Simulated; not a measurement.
# Complex band structure of CsHCl₂

CsHCl₂ (space group C2/m, No. 12); a = 9.823 Å, b = 5.934 Å, c = 6.754 Å and β = 133.1°. The states were computed for this cell by PBE. Shown are waves along the normal of the (100) plane, without any component across it: on the right those that travel, on the left how fast the others decay. Energies count from the highest filled level.

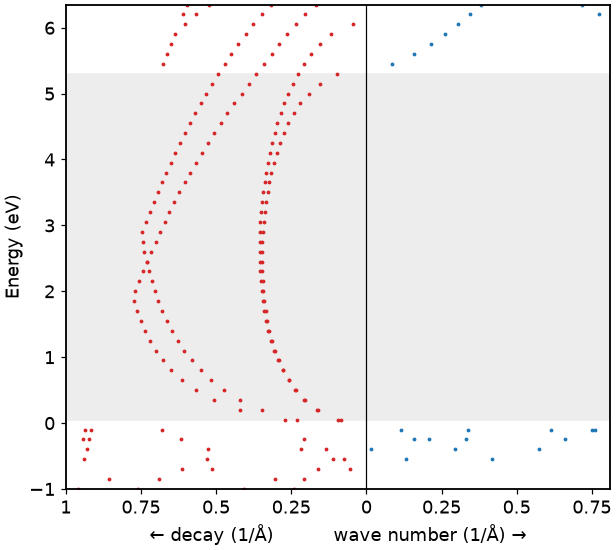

In the shaded range no wave travels along this direction; there every state dies off. The slowest one falls off by a factor e over 2.9 Å where it decays the fastest, 2.4 eV above the lower edge of that range. The chance to tunnel goes with the square of the amplitude: a layer 1.0 nm thick passes of the order of exp(−2 × 0.35 × 10) = 0.0010 of the waves at that energy. PBE makes the gap too small as a rule, and with it the decay. Whether CsHCl₂ takes this structure at room conditions isn't tested here.

Run time: 84 s on 2 threads of Arm Neoverse V1, shared host (SCF and transmission, PBE, CsHCl2, 4 atoms, k-mesh 6×6×6, cutoff 420 eV).
